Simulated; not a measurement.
# Run report: AlP, single-point calculation

- system: AlP (slab, 4 atoms in the cell)
- method: DFT, PBE, dispersion d3bj, plane waves, PAW, PAW set soft_1

The run did not end well.

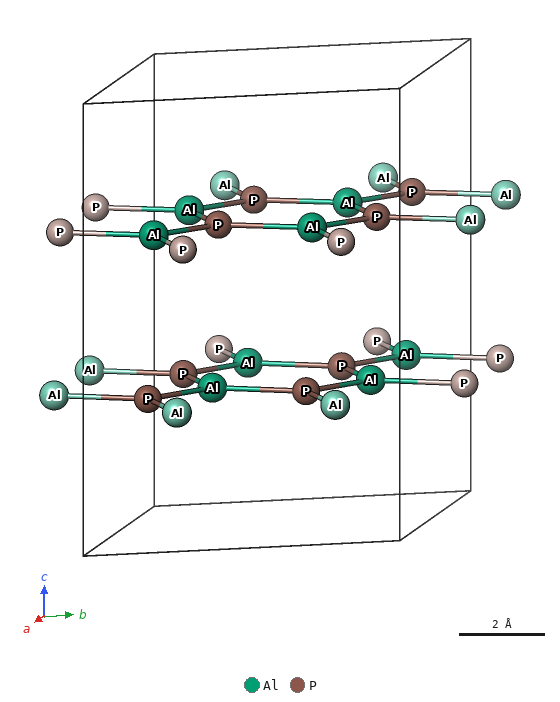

*The structure as given in the input (ball-and-stick view of the 2 × 2 repeat of the cell, with the vacuum cut short, seen slightly off an axis; neighbours outside the cell are drawn fainter).*

Near neighbours in the crystal (not all of them lie inside the picture): Al has 3 P at 2.27 Å; P has 3 Al at 2.27 Å.

## Input
```yaml
crystal:
  lattice:
    - [3.9263063743, 0.0, 0.0]
    - [-1.9631531871, 3.4002810632, 0.0]
    - [0.0, 0.0, 17.5175104706]
  atoms:
    - { symbol: Al, position: [0.3333333333, 0.6666666667, 0.2573856167] }
    - { symbol: P, position: [0.6666666667, 0.3333333333, 0.2568858176] }
    - { symbol: Al, position: [0.5, 1.3333333333, 0.4748112173] }
    - { symbol: P, position: [0.1666666667, 1.6666666667, 0.4743114182] }
basis:
  ecutwfc: 420
kpoints:
  mp_grid: { grid: [9, 9, 1] }
hamiltonian:
  xc: pbe
  pseudopotentials: { kind: paw, paw: { folder: soft_1 } }
  dispersion: d3bj
scf:
  occupations: { method: gaussian, width: 0.05 }
  mixing: { algorithm: anderson, beta: 1.0, ndim: 1, preconditioner: none }
  max_iter: 100
output:
  forces: true
  eigenvalues: true
efield:
  axis: 3
  dipole_correction: true
  ramp_width: 0.04
```

Run on 1 thread of Intel Xeon (Sapphire Rapids), 32 GiB of memory available, shared host.

Launched with:
```bash
dft run input.yaml --threads 1 --pin off --max-ram 3072MiB --backend cpu --events-out ev --progress --plain --runs-dir out
```

## The program's output
```
Engine: dft, x86_64-unknown-linux-gnu
Pseudopotentials: kind: paw
Pseudopotential: Al, paw, valence charge 3, recommended cutoff 420 eV (normal), [file]
Pseudopotential: P, paw, valence charge 5, recommended cutoff 420 eV (normal), [file]
Functional definition: PBE
  parameter kappa = 0.804
  parameter beta = 0.06672455060314922
  exchange = pbe_x(kappa = kappa, mu = beta*pi^2/3)
  correlation = pbe_c(beta = beta)
Crystal: 4 atoms, lattice volume = 233.868 Å³
Basis set: ecut = 420 eV, 4583 PW (Γ), exchange–correlation on 54×54×240 points (8 copies of the dense FFT grid, shifted against one another)
Bands: 12, of which v1, the nominal top of the filled ones, is band 8 counted from 1 (7 counted from 0)
Symmetry: 1 space group operations
Space group: P1 (ITA 1), of the structure as read, at distance tolerance 6.2e-5 Å
k-points: 41 of 81 (time reversal used)
Non-local potential: Al, projectors of the file, l = 0: 2, l = 1: 2, l = 2: 1
Non-local potential: P, projectors of the file, l = 0: 2, l = 1: 2, l = 2: 1
PAW form: soft (Blöchl's): semilocal exchange-correlation on the pseudo side does not see the compensation charge
PAW one-centre angular grid: Al, 110 points (default); XC on 64 Gauss nodes
PAW one-centre angular grid: P, 110 points (default); XC on 64 Gauss nodes
Initial density: superposition of atomic densities (neutral atoms: chi_scale 0, normalization atom)
Initial wavefunctions: pseudopotential atomic-orbital guess
Functional: x = pbe(κ = 0.804, μ = 0.2195149727645171), c = pbe(β = 0.06672455060314922)
SCF iter   1: F=—  HF=-2588.823250 eV  |F-HF|=—  |Δ(HF+E_count)|=         —  Δρ=3.18e-2  dr2=4.16e0  ethr=3.10e-3  p=-0.000 e·Å  D=-5.02e-8 V/Å  ΔV_dip=0.00 eV  dr2_dipole=1.96e-4  V_vac-E_F(+/−)=6.01/6.01 eV  ⟨swp⟩=10.0  Hψ=4697  notcnv=0
efield: sawtooth ramp at fractional position 0.8458 (placed from the atoms, in the widest stretch of the axis that holds none; the zero of the levels goes with the place), width 0.0400; the density the first Hamiltonian is built on has a dipole p = -0.000 e·Å; the dipole correction subtracts the counter field D = -5.02e-8 V/Å, which shifts the + side's vacuum level by +0.00 eV against the − side's; the planar-averaged density in the ramp window peaks in size at 1.6e-7 e/Å³
SCF iter   2: F=—  HF=-2589.324970 eV  |F-HF|=—  |Δ(HF+E_count)|=   5.02e-1  Δρ=3.20e-2  dr2=5.40e0  ethr=3.10e-3  p=0.022 e·Å  D=1.74e-2 V/Å  ΔV_dip=-0.30 eV  dr2_dipole=8.27e-3  V_vac-E_F(+/−)=2.49/2.79 eV  ⟨swp⟩=4.3  Hψ=1887  notcnv=0
SCF iter   3: F=—  HF=-2591.458076 eV  |F-HF|=—  |Δ(HF+E_count)|=    2.13e0  Δρ=4.19e-2  dr2=1.17e1  ethr=3.10e-3  p=-0.124 e·Å  D=-9.57e-2 V/Å  ΔV_dip=1.68 eV  dr2_dipole=1.23e-1  V_vac-E_F(+/−)=8.75/7.07 eV  ⟨swp⟩=6.3  Hψ=2425  notcnv=0
SCF iter   4: F=—  HF=-2607.131050 eV  |F-HF|=—  |Δ(HF+E_count)|=    1.57e1  Δρ=8.60e-2  dr2=2.73e2  ethr=3.10e-3  p=0.439 e·Å  D=3.40e-1 V/Å  ΔV_dip=-5.95 eV  dr2_dipole=1.74e2  V_vac-E_F(+/−)=-3.42/2.53 eV  ⟨swp⟩=11.0  Hψ=4585  notcnv=0  defer=3
SCF iter   5: F=—  HF=-4081.362272 eV  |F-HF|=—  |Δ(HF+E_count)|=    1.47e3  Δρ=1.70e-1  dr2=1.97e3  ethr=3.10e-3  p=-20.783 e·Å  D=-1.61e1 V/Å  ΔV_dip=281.69 eV  dr2_dipole=1.89e3  V_vac-E_F(+/−)=277.75/-3.17 eV  ⟨swp⟩=33.7  Hψ=14876  notcnv=3  defer=130
SCF iter   6: F=—  HF=-8340.884000 eV  |F-HF|=—  |Δ(HF+E_count)|=    4.26e3  Δρ=2.33e-1  dr2=4.50e3  ethr=3.10e-3  p=49.070 e·Å  D=3.80e1 V/Å  ΔV_dip=-665.09 eV  dr2_dipole=6.06e3  V_vac-E_F(+/−)=-12.03/652.74 eV  ⟨swp⟩=46.0  Hψ=26948  notcnv=88  defer=152
SCF iter   7: F=—  HF=-10849.124810 eV  |F-HF|=—  |Δ(HF+E_count)|=    2.51e3  Δρ=1.96e-1  dr2=4.05e3  ethr=3.10e-3  p=-76.137 e·Å  D=-5.89e1 V/Å  ΔV_dip=1031.95 eV  dr2_dipole=8.97e3  V_vac-E_F(+/−)=1017.16/-12.30 eV  ⟨swp⟩=46.0  Hψ=29987  notcnv=252  defer=158
SCF iter   8: F=—  HF=-10791.454515 eV  |F-HF|=—  |Δ(HF+E_count)|=    5.77e1  Δρ=1.99e-1  dr2=4.12e3  ethr=3.10e-3  p=76.100 e·Å  D=5.89e1 V/Å  ΔV_dip=-1031.45 eV  dr2_dipole=8.64e3  V_vac-E_F(+/−)=-12.77/1016.98 eV  ⟨swp⟩=46.0  Hψ=30055  notcnv=255  defer=162
WARN: SCF iteration 8: the Harris–Foulkes energy stands at -1.0791e4 eV, against -2588.8233 eV at iteration 1 (that of least residual so far), and has stood under the runaway watch's bar for 3 iterations running; the SCF is not ended for it (`scf.max_iter` in the input reference has the rule and what to try)
SCF iter   9: F=—  HF=-10589.299941 eV  |F-HF|=—  |Δ(HF+E_count)|=    2.02e2  Δρ=2.01e-1  dr2=4.23e3  ethr=3.10e-3  p=-73.364 e·Å  D=-5.68e1 V/Å  ΔV_dip=994.37 eV  dr2_dipole=8.32e3  V_vac-E_F(+/−)=979.73/-12.73 eV  ⟨swp⟩=46.0  Hψ=30448  notcnv=262  defer=153
SCF iter  10: F=—  HF=-10584.675159 eV  |F-HF|=—  |Δ(HF+E_count)|=    4.62e0  Δρ=2.00e-1  dr2=4.22e3  ethr=3.10e-3  p=73.312 e·Å  D=5.67e1 V/Å  ΔV_dip=-993.66 eV  dr2_dipole=8.38e3  V_vac-E_F(+/−)=-12.69/979.73 eV  ⟨swp⟩=46.0  Hψ=30802  notcnv=270  defer=154
SCF iter  11: F=—  HF=-10631.951340 eV  |F-HF|=—  |Δ(HF+E_count)|=    4.73e1  Δρ=1.99e-1  dr2=4.19e3  ethr=3.10e-3  p=-73.841 e·Å  D=-5.71e1 V/Å  ΔV_dip=1000.82 eV  dr2_dipole=8.48e3  V_vac-E_F(+/−)=986.19/-12.65 eV  ⟨swp⟩=46.0  Hψ=30362  notcnv=261  defer=157
```

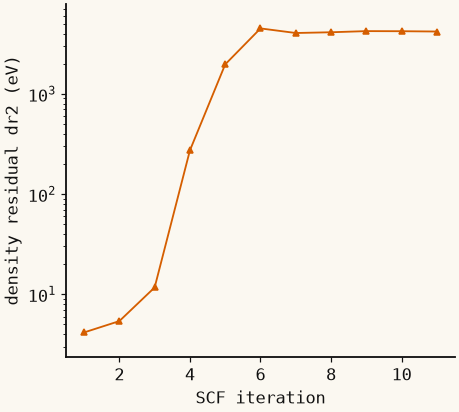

*Convergence of the self-consistent field: density residual dr2 against the SCF iteration.*

The run ended after 11 iterations.

## What the run reported

- outcome: stopped at the time limit
- wall time: 62 s
- peak memory: 0.43 GiB

## What went wrong

This input holds a deliberate fault: mixing far too strong (`scf.mixing`). Undamped mixing lets the charge slosh. The run was cut off by its time limit, so the output is incomplete.
